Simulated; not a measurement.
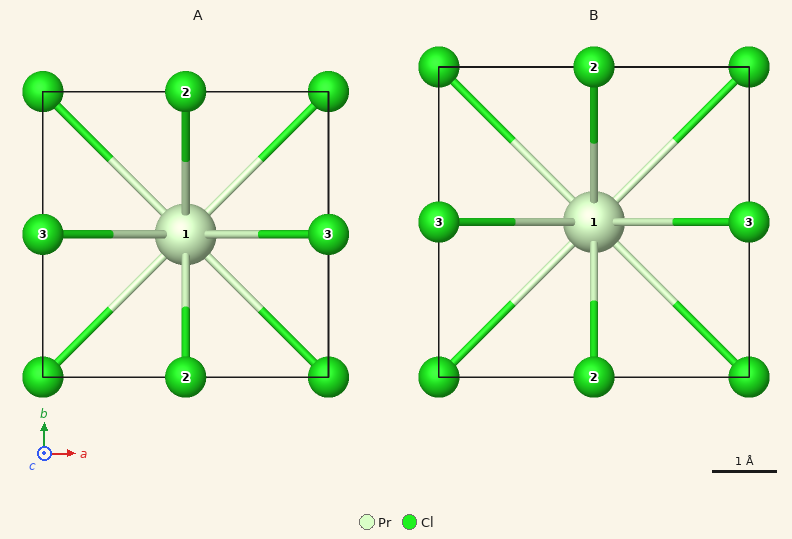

Two geometries of a crystal of PrCl3 (a generated structure, set up in Pm-3m) (coarse preliminary run), drawn at one scale. One is the start of a relaxation, the other its converged end. Style: ball-and-stick. Shown: the cell of the calculation, along the c axis.

Computed with an electronic-structure code, DFT PBE, scalar-relativistic, plane waves, PAW; 4f electrons in the core of a trivalent norm-conserving potential. Settings: plane-wave cutoff 660 eV; k-point mesh 4 × 4 × 4; occupations gaussian; smearing width 0.1 eV; no spin polarisation; cell and atoms relaxed; force threshold 0.04 eV/Å; at most 70 steps.

### Which one is relaxed?

Structure A is the relaxed one. After 4 accepted moves (5 points after the start) the energy has fallen by 211 meV per atom. All forces vanish by symmetry, so only the cell relaxes. Pressure: −8.48 GPa at the start and 0.00 GPa at the end. At 1 point the geometry stayed and the basis and grid were re-selected for the new cell (energy shift of 0.1 meV per atom at most each time). No atom moves by more than 0.005 Å relative to the cell. The drawn cell changes as follows: a = b = c 4.869 → 4.482 Å (−7.9 %); the volume changes by −22.0 %. Among the contacts that change: Cl–Pr 3.443 → 3.170 Å. The space group stays Pm-3m (No. 221).

The PBE cell relaxation behind this (4 atoms in its input) took 35 s on one thread of Intel Xeon at 2.5 GHz (Skylake/Cascade Lake), with a peak memory of 0.42 GiB. Launch command: `dft run input.yaml --threads 1 --pin off --max-ram 2560MiB --backend cpu --events-out ev --progress --plain --runs-dir out`. The host was shared, so the time is rough. The program was a development build.
